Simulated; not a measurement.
# TiC/PtO₂/TiC, plane by plane

A film of PtO₂ between TiC on both sides, with empty space beyond the electrodes. The atoms were relaxed with PBE with D3(BJ) dispersion.

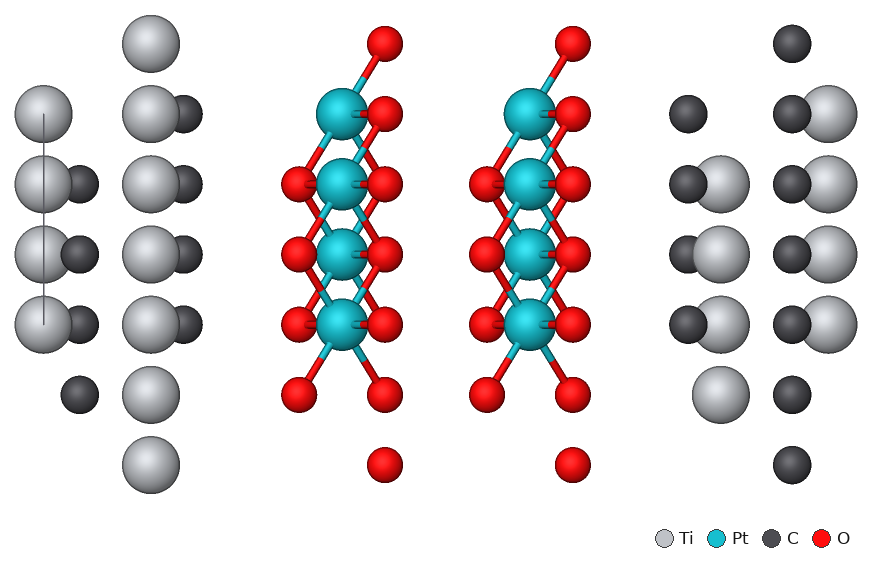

Left to right the picture shows four planes of TiC, six planes that each hold Pt or O, and four planes of TiC. From its first to its last plane the PtO₂ film measures 6.08 Å. On both sides the electrode's nearest plane stands 2.57 Å away. To share one net in the plane, the materials are stretched (+) or compressed (−) along the interface: TiC by +1.9 %.

| plane | atoms | distance to the next (Å) |
| --- | --- | --- |
| 1 | 1 Ti | 0.80 |
| 2 | 1 C | 1.58 |
| 3 | 1 Ti | 0.72 |
| 4 | 1 C | 2.57 |
| 5 | 1 O | 0.95 |
| 6 | 1 Pt | 0.95 |
| 7 | 1 O | 2.27 |
| 8 | 1 O | 0.95 |
| 9 | 1 Pt | 0.95 |
| 10 | 1 O | 2.57 |
| 11 | 1 C | 0.72 |
| 12 | 1 Ti | 1.58 |
| 13 | 1 C | 0.80 |
| 14 | 1 Ti |  |

Measured cost: 60 s on 4 threads of Arm Neoverse V1, shared host (relaxation of atoms, PBE+D3(BJ), Ti2PtC2O2, 14 atoms, k-mesh 8×8×1, cutoff 420 eV).
